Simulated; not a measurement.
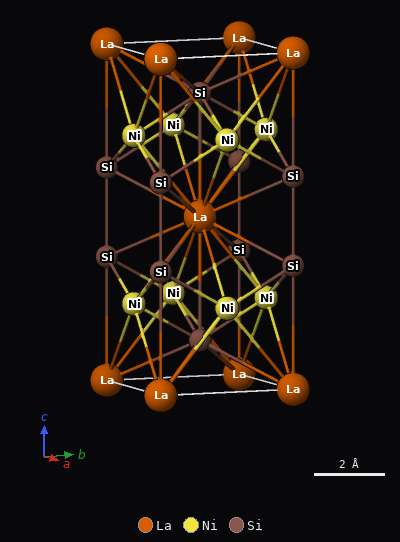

**Figure 1.** The structure (ball-and-stick view of the cell 2 times as large as that of the calculation, set on its symmetry axes, seen slightly off an axis). An atom can appear more than once, as a periodic image.

**Run report: LaNi₂Si₂, single-point calculation**

The run: single-point calculation of LaNi₂Si₂ (I4/mmm, 5 atoms in the cell). Method and program: DFT, PBE, plane waves, PAW, Ueff = 30 eV on Si g.

The structure was built on a prototype by a generator; it need not be a known phase.

## Input
```yaml
crystal:
  lattice:
    - [-2.050190534075, 2.050190534075, 4.855195002086]
    - [2.050190534075, -2.050190534075, 4.855195002086]
    - [2.050190534075, 2.050190534075, -4.855195002086]
  atoms:
    - { symbol: La, position: [7.517582399548e-20, 7.517582399548e-20, -8.662788299222e-34] }
    - { symbol: Ni, position: [0.75, 0.25, 0.5], spin: 0.8 }
    - { symbol: Ni, position: [0.25, 0.75, 0.5], spin: -0.8 }
    - { symbol: Si, position: [0.3675333145345, 0.3675333145345, 4.73145163091e-18] }
    - { symbol: Si, position: [0.6324666854655, 0.6324666854655, 6.863170899685e-18] }
basis:
  ecutwfc: 420
  ecutrho_ratio: 4
kpoints:
  mp_grid: { grid: [8, 8, 8] }
hamiltonian:
  xc: pbe
  hubbard: { sites: [{ species: Si, l: g, u_eff: 30.0 }] }
scf:
  occupations: { method: gaussian, width: 0.05 }
  max_iter: 50
output:
  forces: true
  stress: true
magnetization:
  spin_polarized: true
```

Machine: 8 threads of Arm Neoverse V1, 24 GiB of memory available, shared host.

Launch command:
```bash
dft run input.yaml --threads 8 --pin off --max-ram 12288MiB --backend cpu --events-out ev --progress --plain --runs-dir out
```

## What the program printed
```
Error: YAML parse error: error: line 19 column 12: hamiltonian.hubbard: unknown variant `g`, expected one of `s`, `p`, `d`, `f`
  --> <input>:19:12
   |
17 | hamiltonian:
18 |   xc: pbe
19 |   hubbard: { sites: [{ species: Si, l: g, u_eff: 30.0 }] }
   |            ^ hamiltonian.hubbard: unknown variant `g`, expected one of `s`, `p`, `d`, `f`
20 | scf:
21 |   occupations: { method: gaussian, width: 0.05 }
   |
```

## What the run reported

```csv
quantity,value
outcome,refused by the program
space group (tolerance 0.01 Å),I4/mmm (139)
```

## What went wrong

This input holds a deliberate fault: a U on a shell that isn't there (`hamiltonian.hubbard`). The program refused the input: “YAML parse error: error: line 19 column 12: hamiltonian.hubbard: unknown variant `g`, expected one of `s`, `p`, `d`, `f` --> <input>:19:12 | 17 | hamiltonian: 18 | xc: pbe 19 | hubbard: { sites: [{ species: Si, l: g, u_eff: 30.0 }] } | ^ hamiltonian.hubbard: unknown variant `g`, expected one of `s`, `p`, `d`, `f` 20 | …”

The run behind this (5 atoms in its input) lasted 0.02 s of wall time on 8 threads of Arm Neoverse V1. The machine was shared, and the program was a development build.
